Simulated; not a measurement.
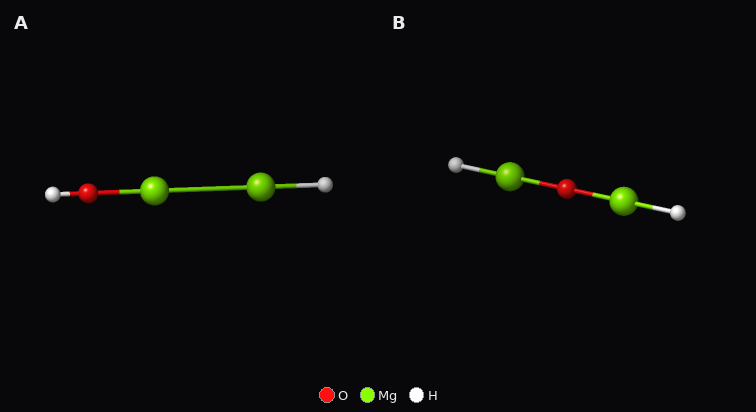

2 stationary structures of one formula. Geometries: PBE0-D4/def2-TZVP. Electronic energies: PBE0-D4/def2-TZVP, without zero-point energy. No frequency run is at hand to confirm each as a minimum.

**Rank them by energy, lowest first.**

B is lowest (D∞h); A lies 46.5 kJ/mol above it (C∞v).

Give E(B) − E(A) in kJ/mol at these levels too: PBE-D4/def2-TZVPP; ωB97M-V/def2-TZVPP; PBE0-D4/def2-TZVP; B3LYP-D4/def2-TZVPP; RHF-CCSD(T) (frozen core)/def2-TZVPP; r2SCAN-D4/def2-TZVPP; PBE0-D4/def2-TZVPP.

```
                               level  E(B) − E(A) (kJ/mol)
                   PBE-D4/def2-TZVPP                 −50.6
                  ωB97M-V/def2-TZVPP                 −70.6
                   PBE0-D4/def2-TZVP                 −46.5
                 B3LYP-D4/def2-TZVPP                 −65.4
RHF-CCSD(T) (frozen core)/def2-TZVPP                 −61.2
                r2SCAN-D4/def2-TZVPP                 −66.4
                  PBE0-D4/def2-TZVPP                 −43.6
```

Timing: 14 timed runs behind this (inputs of 5 atoms) took 0.7 to 12 s of wall time each (median 1.9 s), on 2 threads of Arm Neoverse V2. The hosts were shared, and the program was a development build.
